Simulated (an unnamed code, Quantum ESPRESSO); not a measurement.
# Sc(0001), 4 layers against a metal electrode, part 5 of 6

How does the Fermi level of Sc(0001), 4 layers move as charge is added against a counter-electrode?

Quantum ESPRESSO 7.5; plane-wave DFT, PBE, GBRV ultrasoft pseudopotentials; geometry by the unnamed code with PAW datasets.

So far. Step 8 (Self-consistent run: charge 0.0569 e): The electrode's potential over the Fermi level goes from 6.025 to 8.677 eV, the far face's from 3.588 to 3.584 eV. Step 8 (Self-consistent run: charge 0.0569 e): Gauss's law asks for a slope of 180.95 q/A = 1.085 eV/Å in the gap; the run gives 1.088.

### Step 10. Self-consistent run: constant Fermi level -3.5 eV

GC-SCF turns the question round: the Fermi level is set (gcscf_mu, against the electrode) and the charge is found.

Input file mu0.in:

```
&control
  prefix = 'mu0'
  outdir = './out'
  pseudo_dir = './pseudo'
  calculation = 'scf'
  tprnfor = .true.
/
&system
  ibrav = 0
  nat = 4
  ntyp = 1
  ecutwfc = 40
  ecutrho = 200
  occupations = 'smearing'
  smearing = 'mv'
  degauss = 0.02
  assume_isolated = 'esm'
  esm_bc = 'bc3'
  lgcscf = .true.
  gcscf_mu = -3.5
  gcscf_conv_thr = 0.001
/
&electrons
  conv_thr = 1e-09
  mixing_beta = 0.2
  electron_maxstep = 160
  mixing_mode = 'TF'
  diagonalization = 'rmm-davidson'
  diago_rmm_conv = .false.
  diago_full_acc = .true.
/
ATOMIC_SPECIES
  Sc  44.9559  sc_pbe_v1.uspp.F.UPF
CELL_PARAMETERS angstrom
  3.30999999998470 0.00000000000000 0.00000000000000
  1.65499999999235 2.86654408651325 0.00000000000000
  0.00000000000000 0.00000000000000 22.91421000000000
ATOMIC_POSITIONS crystal
  Sc  0.666666666667 0.666666666667 -0.147608591076
  Sc  0.000000000000 0.000000000000 -0.032480467576
  Sc  0.666666666667 0.666666666667 0.081789807884
  Sc  -0.000000000000 0.000000000000 0.191249633032
K_POINTS automatic
  12 12 1 0 0 0
```

Command:

```bash
> OMP_NUM_THREADS=1 mpirun -n 4 pw.x -nk 4 -in mu0.in > mu0.out
```

The log of the run:

```text
[banner, memory and clock lines left out]
Program PWSCF v.7.5 starts
[citation notice left out]

[...]
Message from routine iosys:
[...]
Message from routine setup:
[...]
bravais-lattice index     =            0
     lattice parameter (alat)  =       6.2550  a.u.
     unit-cell volume          =    1467.1959 (a.u.)^3
     number of atoms/cell      =            4
     number of atomic types    =            1
     number of electrons       =        44.00
     number of Kohn-Sham states=           26
     kinetic-energy cutoff     =      40.0000  Ry
     charge density cutoff     =     200.0000  Ry
     scf convergence threshold =      1.0E-09
     mixing beta               =       0.2000
     number of iterations used =            8  TF        mixing
     Exchange-correlation= SLA  PW   PBE  PBE
                           (   1   4   3   4   0   0   0)

     Effective Screening Medium Method
     Boundary Conditions: Vacuum-Slab-Metal
     total charge in unit cell        =   0.0000
     grid points for fit at edges     =        4

     >>>>> Grand-Canonical SCF is activated <<<<<
     Initial Total Charge  =     0.000000 e
     Target Fermi Energy   =    -3.500000 eV
     Thr. of Fermi Energy  =     0.001000 eV
     Wave-shift of Kerker  =     0.400000 bohr^-1
     Wave-shift of Hartree =     1.500000 bohr^-1
     Mixing Rate of Fermi  =     0.050000

[...]
PseudoPot. # 1 for Sc read from file:
     ./pseudo/sc_pbe_v1.uspp.F.UPF
     Pseudo is Ultrasoft + core correction, Zval = 11.0
     Generated by new atomic code, or converted to UPF format
     Using radial grid of  849 points,  6 beta functions with:
                l(1) =   0
                l(2) =   0
                l(3) =   1
                l(4) =   1
                l(5) =   2
                l(6) =   2
     Q(r) pseudized with  6 coefficients,  rinner =    1.200   1.200   1.200
                                                       1.200   1.200

     atomic species   valence    mass     pseudopotential
     Sc               11.00    44.95590     Sc( 1.00)

      6 Sym. Ops. (no inversion) found

[...]
number of k points=    19  Marzari-Vanderbilt smearing, width (Ry)=  0.0200
[...]
Dense  grid:    70041 G-vectors     FFT dimensions: (  30,  30, 200)

     Smooth grid:    50275 G-vectors     FFT dimensions: (  25,  25, 180)

     Check: negative core charge=   -0.000003

     Initial potential from superposition of free atoms

     starting charge      43.9904, renormalised to      44.0000

     negative rho (up, down):  8.645E-04 0.000E+00
     Starting wfcs are   52 randomized atomic wfcs

     Self-consistent Calculation

     iteration #  1     ecut=    40.00 Ry     beta= 0.20
     Davidson diagonalization with overlap
     ethr =  1.00E-05,  avg # of iterations = 22.6

     negative rho (up, down):  7.647E-04 0.000E+00

     total energy              =    -377.10830403 Ry
     estimated scf accuracy    <       0.12952928 Ry

     total charge of GC-SCF    =      -0.02009844 e
     the Fermi energy          =      -6.60794281 eV
                        (error :       3.10794281 eV)

     iteration #  2     ecut=    40.00 Ry     beta= 0.20
[...]
negative rho (up, down):  7.418E-04 0.000E+00

[...]
total energy              =    -377.02129261 Ry
     estimated scf accuracy    <       0.22280776 Ry

     total charge of GC-SCF    =      -0.01693140 e
     the Fermi energy          =      -2.68984619 eV
                        (error :       0.81015381 eV)

     iteration #  3     ecut=    40.00 Ry     beta= 0.20
     RMM-DIIS diagonalization
     c_bands:  3 eigenvalues not converged
     c_bands:  4 eigenvalues not converged
     c_bands:  2 eigenvalues not converged
     c_bands:  1 eigenvalues not converged
[...]
negative rho (up, down):  7.097E-04 0.000E+00

[...]
total energy              =    -377.14739680 Ry
     estimated scf accuracy    <       0.14753334 Ry

     total charge of GC-SCF    =      -0.01885531 e
     the Fermi energy          =      -4.11187027 eV
                        (error :       0.61187027 eV)

     iteration #  4     ecut=    40.00 Ry     beta= 0.20
     RMM-DIIS diagonalization
[...]
negative rho (up, down):  6.219E-04 0.000E+00

[...]
total energy              =    -377.19255240 Ry
     estimated scf accuracy    <       0.03189202 Ry

     total charge of GC-SCF    =      -0.01569577 e
     the Fermi energy          =      -3.19057562 eV
                        (error :       0.30942438 eV)

     iteration #  5     ecut=    40.00 Ry     beta= 0.20
[...]
negative rho (up, down):  4.870E-04 0.000E+00

[...]
total energy              =    -377.16994164 Ry
     estimated scf accuracy    <       0.03278288 Ry

     total charge of GC-SCF    =      -0.00858601 e
     the Fermi energy          =      -3.53696405 eV
                        (error :       0.03696405 eV)

     iteration #  6     ecut=    40.00 Ry     beta= 0.20
     RMM-DIIS diagonalization
[...]
negative rho (up, down):  4.628E-04 0.000E+00

[...]
total energy              =    -377.18163269 Ry
     estimated scf accuracy    <       0.00487244 Ry

     total charge of GC-SCF    =      -0.00979100 e
     the Fermi energy          =      -3.66530437 eV
                        (error :       0.16530437 eV)

[...]
iteration # 36     ecut=    40.00 Ry     beta= 0.20
     RMM-DIIS diagonalization
[...]
negative rho (up, down):  7.172E-04 0.000E+00

[...]
total energy              =    -377.18448378 Ry
     estimated scf accuracy    <          2.9E-09 Ry

     total charge of GC-SCF    =      -0.00025615 e
     the Fermi energy          =      -3.49983238 eV
                        (error :       0.00016762 eV)

     iteration # 37     ecut=    40.00 Ry     beta= 0.20
     RMM-DIIS diagonalization
[...]
negative rho (up, down):  7.279E-04 0.000E+00

[...]
total energy              =    -377.18449015 Ry
     estimated scf accuracy    <          1.2E-09 Ry

     total charge of GC-SCF    =      -0.00024803 e
     the Fermi energy          =      -3.50000340 eV
                        (error :       0.00000340 eV)

     iteration # 38     ecut=    40.00 Ry     beta= 0.20
     RMM-DIIS diagonalization
[...]
negative rho (up, down):  7.300E-04 0.000E+00

[...]
total energy              =    -377.18449731 Ry
     estimated scf accuracy    <          1.6E-09 Ry

     total charge of GC-SCF    =      -0.00024380 e
     the Fermi energy          =      -3.49988197 eV
                        (error :       0.00011803 eV)

     iteration # 39     ecut=    40.00 Ry     beta= 0.20
     RMM-DIIS diagonalization
[...]
negative rho (up, down):  7.212E-04 0.000E+00

[...]
End of self-consistent calculation

          k = 0.0000 0.0000 0.0000 (  6303 PWs)   bands (ev):

   -53.3831 -53.2773 -52.9218 -52.7953 -32.0904 -32.0015 -31.8321 -31.8321
   -31.7352 -31.7352 -31.6042 -31.3960 -31.3960 -31.3749 -31.2711 -31.2711
    -8.3508  -7.6584  -6.6176  -5.5617  -3.4583  -3.4193  -2.9496  -2.4542
    -2.1592  -2.1592

          k = 0.0000 0.0962 0.0000 (  6283 PWs)   bands (ev):

   -53.3809 -53.2750 -52.9196 -52.7933 -32.0871 -31.9979 -31.8504 -31.8362
   -31.7544 -31.7395 -31.6004 -31.4173 -31.4003 -31.3713 -31.2875 -31.2749
    -8.2014  -7.5132  -6.4791  -5.4304  -3.4421  -3.3959  -3.0343  -2.4955
    -2.2827  -2.2560

[...]
the Fermi energy is    -3.4999 ev

!    total energy              =    -377.18450236 Ry
     estimated scf accuracy    <          6.9E-10 Ry

!    total charge of GC-SCF    =      -0.00020147 e
     smearing contrib. (-TS)   =      -0.00528922 Ry
     internal energy E=F+TS    =    -377.17921314 Ry

     The total energy is F=E-TS. E is the sum of the following terms:
     one-electron contribution =  -25217.79290628 Ry
     hartree contribution      =   12595.40391268 Ry
     xc contribution           =     -53.15633590 Ry
     ewald contribution        =   12298.36606454 Ry
     pot.stat. contrib. (-muN) =       0.00005183 Ry

     convergence has been achieved in  39 iterations

     negative rho (up, down):  7.212E-04 0.000E+00

     Forces acting on atoms (cartesian axes, Ry/au):

     atom    1 type  1   force =     0.00000000    0.00000000    0.00968732
     atom    2 type  1   force =     0.00000000    0.00000000   -0.00908253
     atom    3 type  1   force =     0.00000000    0.00000000   -0.00064411
     atom    4 type  1   force =     0.00000000    0.00000000   -0.00022427

     Total force =     0.013297     Total SCF correction =     0.000568

[...]
```

This step gave:

* Fermi energy: -3.500 eV
* charge found by GC-SCF: -2.01e-4 e
* vacuum line at the lower end of the cell, over the Fermi level: 3.576 eV
* slope of the potential above: -0.003728 eV/Å
* vacuum line at the upper end of the cell, over the Fermi level: 3.500 eV

The potential energy, planar mean oscillates, so the rows of the table below give means over windows of 1 Å about each position, cut where the curve ends. Its maxima inside the range that stand out by 2 % of the span (Å: eV): -2.1: 0.929, 0.6: 0.669, 3.1: 0.397. Its minima: -3.4: -12.8, -0.7: -12.4, 1.8: -12.3, 4.3: -12.7.

Electrostatic potential energy of an electron; zero at the Fermi level. The potential energy, planar mean by z; means over each step:

| z (Å) | potential energy, planar mean (eV) |
| --- | --- |
| -11 | 3.58 |
| -10 | 3.58 |
| -9 | 3.57 |
| -8 | 3.57 |
| -7 | 3.54 |
| -6 | 3.33 |
| -5 | 1.82 |
| -4 | -6.24 |
| -3 | -8.39 |
| -2 | -0.118 |
| -1 | -9.38 |
| 0 | -4.01 |
| 1 | -2.58 |
| 2 | -10.1 |
| 3 | -0.975 |
| 4 | -8.33 |
| 5 | -6.25 |
| 6 | 1.77 |
| 7 | 3.26 |
| 8 | 3.48 |
| 9 | 3.51 |
| 10 | 3.51 |
| 11 | 3.50 |

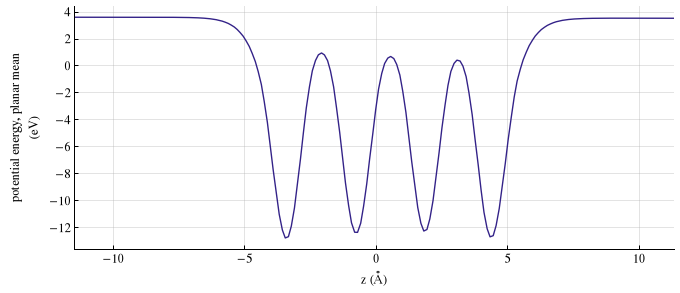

Potential energy, planar mean, plotted against z.

Gauss's law asks for a slope of 180.95 q/A = -0.004 eV/Å in the gap; the run gives -0.004.

### Step 11. Self-consistent run: constant Fermi level -5.0 eV

mu1.in is the input of step 10 with these lines changed:

```diff
@@ -1,3 +1,3 @@
 &control
-  prefix = 'mu0'
+  prefix = 'mu1'
   outdir = './out'
@@ -19,3 +19,3 @@
   lgcscf = .true.
-  gcscf_mu = -3.5
+  gcscf_mu = -5.0
   gcscf_conv_thr = 0.001
```

Command:

```bash
> OMP_NUM_THREADS=1 mpirun -n 4 pw.x -nk 4 -in mu1.in > mu1.out
```

The log of the run:

```text
[banner, memory and clock lines left out]
Program PWSCF v.7.5 starts
[...]
Message from routine iosys:
[...]
Message from routine setup:
[...]
number of electrons       =        44.00
     number of Kohn-Sham states=           26
     kinetic-energy cutoff     =      40.0000  Ry
     charge density cutoff     =     200.0000  Ry
[...]
number of k points=    19  Marzari-Vanderbilt smearing, width (Ry)=  0.0200
[...]
Dense  grid:    70041 G-vectors     FFT dimensions: (  30,  30, 200)
[...]
negative rho (up, down):  8.645E-04 0.000E+00
     Starting wfcs are   52 randomized atomic wfcs
[...]
negative rho (up, down):  7.635E-04 0.000E+00
[...]
estimated scf accuracy    <       0.12100628 Ry
[...]
the Fermi energy          =      -6.68294281 eV
[...]
negative rho (up, down):  7.088E-04 0.000E+00
[...]
estimated scf accuracy    <       0.06415824 Ry
[...]
the Fermi energy          =      -4.13702553 eV
[...]
negative rho (up, down):  6.903E-04 0.000E+00
[...]
estimated scf accuracy    <       0.12603189 Ry
[...]
the Fermi energy          =      -5.52994199 eV
[...]
negative rho (up, down):  4.771E-04 0.000E+00
[...]
estimated scf accuracy    <       0.03210209 Ry
[...]
the Fermi energy          =      -4.62684192 eV
[...]
negative rho (up, down):  4.830E-04 0.000E+00
[...]
estimated scf accuracy    <       0.03362864 Ry
[...]
the Fermi energy          =      -4.62791198 eV
[...]
negative rho (up, down):  4.591E-04 0.000E+00
[...]
estimated scf accuracy    <       0.00633982 Ry
[...]
the Fermi energy          =      -5.04175069 eV
[...]
negative rho (up, down):  3.826E-04 0.000E+00
[...]
estimated scf accuracy    <       0.00638713 Ry
[...]
the Fermi energy          =      -4.88504505 eV
[...]
negative rho (up, down):  3.286E-04 0.000E+00
[...]
estimated scf accuracy    <       0.00910832 Ry
[...]
the Fermi energy          =      -5.24386487 eV
[...]
negative rho (up, down):  2.805E-04 0.000E+00
[...]
estimated scf accuracy    <       0.00211736 Ry
[...]
the Fermi energy          =      -5.04019960 eV
[...]
negative rho (up, down):  2.625E-04 0.000E+00
[...]
estimated scf accuracy    <       0.00112987 Ry
[...]
the Fermi energy          =      -4.92578411 eV
[...]
negative rho (up, down):  2.173E-04 0.000E+00
[...]
estimated scf accuracy    <       0.00016254 Ry
[...]
the Fermi energy          =      -4.94437795 eV
[...]
negative rho (up, down):  1.724E-04 0.000E+00
[...]
estimated scf accuracy    <       0.00040309 Ry
[...]
the Fermi energy          =      -5.02255852 eV
[...]
negative rho (up, down):  1.356E-04 0.000E+00
[...]
estimated scf accuracy    <       0.00003831 Ry
[...]
the Fermi energy          =      -4.97676837 eV
[...]
negative rho (up, down):  1.117E-04 0.000E+00
[...]
estimated scf accuracy    <       0.00012100 Ry
[...]
the Fermi energy          =      -5.01909355 eV
[...]
negative rho (up, down):  8.156E-05 0.000E+00
[...]
estimated scf accuracy    <       0.00004131 Ry
[...]
the Fermi energy          =      -5.00257292 eV
[...]
negative rho (up, down):  7.323E-05 0.000E+00
[...]
estimated scf accuracy    <       0.00001439 Ry
[...]
the Fermi energy          =      -4.99356447 eV
[...]
negative rho (up, down):  5.667E-05 0.000E+00
[...]
estimated scf accuracy    <       0.00000736 Ry
[...]
the Fermi energy          =      -4.99020285 eV
[...]
negative rho (up, down):  5.490E-05 0.000E+00
[...]
estimated scf accuracy    <       0.00000307 Ry
[...]
the Fermi energy          =      -4.99201308 eV
[...]
negative rho (up, down):  5.200E-05 0.000E+00
[...]
estimated scf accuracy    <       0.00000283 Ry
[...]
the Fermi energy          =      -4.99404990 eV
[...]
negative rho (up, down):  5.878E-05 0.000E+00
[...]
estimated scf accuracy    <       0.00000345 Ry
[...]
the Fermi energy          =      -4.98773820 eV
[...]
negative rho (up, down):  6.124E-05 0.000E+00
[...]
estimated scf accuracy    <       0.00000432 Ry
[...]
the Fermi energy          =      -5.00149829 eV
[...]
negative rho (up, down):  9.601E-05 0.000E+00
[...]
estimated scf accuracy    <       0.00000139 Ry
[...]
the Fermi energy          =      -4.99806153 eV
[...]
negative rho (up, down):  1.345E-04 0.000E+00
[...]
estimated scf accuracy    <       0.00000051 Ry
[...]
the Fermi energy          =      -4.99728099 eV
[...]
negative rho (up, down):  1.672E-04 0.000E+00
[...]
estimated scf accuracy    <       0.00000027 Ry
[...]
the Fermi energy          =      -4.99573771 eV
[...]
negative rho (up, down):  3.280E-04 0.000E+00
[...]
estimated scf accuracy    <       0.00000019 Ry
[...]
the Fermi energy          =      -4.99818248 eV
[...]
negative rho (up, down):  3.542E-04 0.000E+00
[...]
estimated scf accuracy    <       0.00000010 Ry
[...]
the Fermi energy          =      -4.99842917 eV
[...]
negative rho (up, down):  4.218E-04 0.000E+00
[...]
estimated scf accuracy    <       0.00000017 Ry
[...]
the Fermi energy          =      -4.99982239 eV
[...]
negative rho (up, down):  4.707E-04 0.000E+00
[...]
estimated scf accuracy    <       0.00000006 Ry
[...]
the Fermi energy          =      -4.99937770 eV
[...]
negative rho (up, down):  5.422E-04 0.000E+00
[...]
estimated scf accuracy    <       0.00000009 Ry
[...]
the Fermi energy          =      -4.99995609 eV
[...]
negative rho (up, down):  6.347E-04 0.000E+00
[...]
estimated scf accuracy    <       0.00000003 Ry
[...]
the Fermi energy          =      -4.99968085 eV
[...]
negative rho (up, down):  6.670E-04 0.000E+00
[...]
estimated scf accuracy    <       0.00000006 Ry
[...]
the Fermi energy          =      -4.99933538 eV
[...]
negative rho (up, down):  7.319E-04 0.000E+00
[...]
estimated scf accuracy    <       0.00000004 Ry
[...]
the Fermi energy          =      -4.99968163 eV
[...]
negative rho (up, down):  7.091E-04 0.000E+00
[...]
estimated scf accuracy    <       0.00000005 Ry
[...]
the Fermi energy          =      -4.99935091 eV
[...]
negative rho (up, down):  7.912E-04 0.000E+00
[...]
estimated scf accuracy    <          8.5E-09 Ry
[...]
the Fermi energy          =      -4.99991932 eV
[...]
negative rho (up, down):  7.841E-04 0.000E+00
[...]
estimated scf accuracy    <       0.00000001 Ry
[...]
the Fermi energy          =      -4.99972145 eV
[...]
negative rho (up, down):  7.851E-04 0.000E+00
[...]
estimated scf accuracy    <          1.2E-09 Ry
[...]
the Fermi energy          =      -4.99992181 eV
[...]
negative rho (up, down):  8.015E-04 0.000E+00
[...]
estimated scf accuracy    <          1.4E-09 Ry
[...]
the Fermi energy          =      -5.00007678 eV
[...]
negative rho (up, down):  7.962E-04 0.000E+00
[...]
estimated scf accuracy    <          2.6E-09 Ry
[...]
the Fermi energy          =      -4.99994194 eV
[...]
negative rho (up, down):  7.886E-04 0.000E+00
[...]
estimated scf accuracy    <          3.4E-09 Ry
[...]
the Fermi energy          =      -4.99987306 eV
[...]
negative rho (up, down):  7.827E-04 0.000E+00
[...]
the Fermi energy is    -4.9999 ev
!    total energy              =    -377.18537614 Ry
     estimated scf accuracy    <          4.9E-10 Ry
!    total charge of GC-SCF    =       0.01711157 e
     smearing contrib. (-TS)   =      -0.00511205 Ry
     internal energy E=F+TS    =    -377.18026409 Ry
[...]
one-electron contribution =  -25212.92624626 Ry
     hartree contribution      =   12590.53908123 Ry
     xc contribution           =     -53.15287521 Ry
     ewald contribution        =   12298.36606454 Ry
[...]
convergence has been achieved in  40 iterations
     negative rho (up, down):  7.827E-04 0.000E+00
[...]
Total force =     0.013304     Total SCF correction =     0.001017
[...]
```

This step gave:

```
Fermi energy                                                   : -5.000 eV
charge found by GC-SCF                                         : 0.01711 e
vacuum line at the lower end of the cell, over the Fermi level : 3.571 eV
slope of the potential above                                   : 0.3273 eV/Å
vacuum line at the upper end of the cell, over the Fermi level : 5.000 eV
```

Gauss's law asks for a slope of 180.95 q/A = 0.326 eV/Å in the gap; the run gives 0.327.

[end of part 5 of 6]

[Logs are printed without paths, hosts, clocks, repeated set-up lines and the standing remarks that a program may print on its own settings, such as how far it seeks lower states.]

[Hosts, paths, dates, database ids (printed as entryN), source tags and the programs' standing remarks are cut or masked in the printed files.]

[Maps of the electrostatic potential energy from the unnamed code leave out the sawtooth potential of an applied field or a dipole correction, so their vacuum need not be flat; planar profiles and work functions include it.]
